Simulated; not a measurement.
# Electrostatic potential of Si(111)-(1x1)-I, top site, H below

A slab of Si(111)-(1x1)-I, top site, H below between vacuum on both sides (PBE, 12 × 12 k-points in the plane). The curve is the electrostatic potential energy of an electron, averaged over planes parallel to the surface; zero is the valence edge.

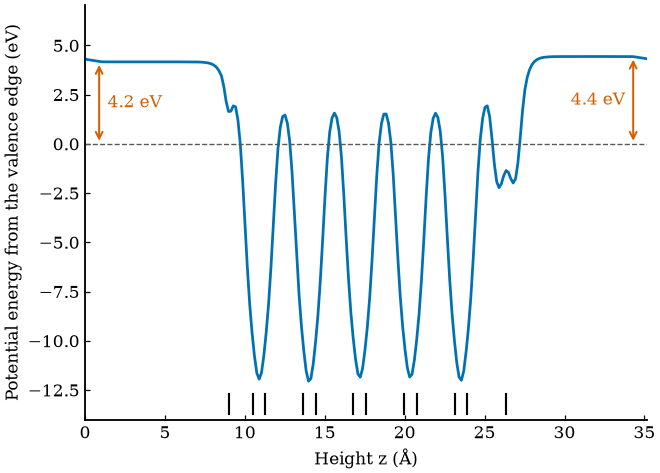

Away from the slab the potential is flat, and its height above the valence edge is the ionisation energy: 4.4 eV on the upper face and 4.2 eV on the lower one. The difference of 0.2 eV is the step that the slab's dipole makes between its two sides. The ticks at the foot mark the 12 atomic layers, 17.4 Å from the first to the last. Near the atoms the curve depends on how their cores are smoothed; only its flat parts count here. PBE puts the valence edge too high as a rule, so measured ionisation energies tend to be larger.

Values given without a source come from calculations.

Run time: 61 s on 4 threads of Arm Neoverse V2, shared host (SCF, bands and DOS, PBE, Si10HI, 12 atoms, k-mesh 12×12×1, cutoff 420 eV).
